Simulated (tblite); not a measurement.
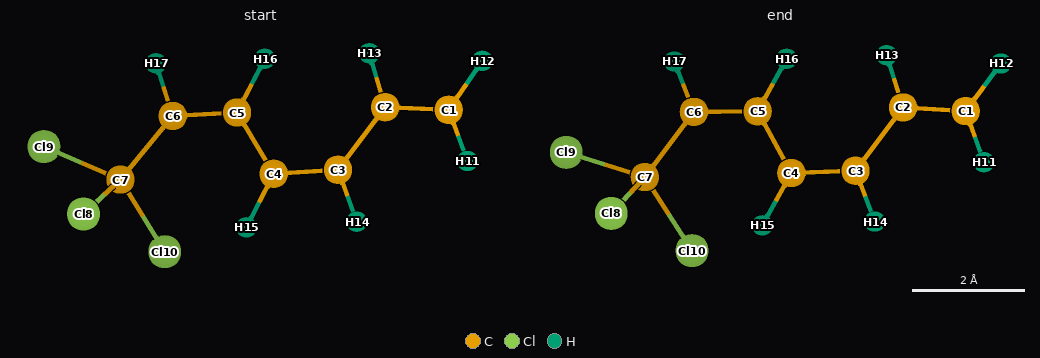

The structure of C₇H₇Cl₃ before (left) and after (right) a relaxation, at one scale.

The picture is a ball-and-stick view, seen at a tilt.

These are results of GFN2-xTB geometry optimisation, gas phase (tblite 0.8.0), not measurements. 

What changed between the two?

Cl10 moves most after the best rigid fit: 0.16 Å. By element the largest moves are Cl 0.16 Å, C 0.10 Å, H 0.10 Å. Near-neighbour distances that change, for instance: C4–C5 1.463 → 1.434 Å, C2–H13 1.105 → 1.080 Å, C7–Cl9 1.800 → 1.777 Å, C6–C7 1.505 → 1.484 Å. Among the angles between lasting bonds that change: C5–C6–H17 114.0° → 119.7°, C5–C6–C7 131.2° → 126.0°, Cl8–C7–Cl10 110.7° → 107.8°. The energy falls by 0.117 eV in 48 geometry steps.

The GFN2-xTB geometry optimisation behind this (17 atoms in its input) needed 0.42 s of wall time on one thread of Arm Neoverse V2, with a peak memory of 0.18 GiB. The host was shared with other jobs.
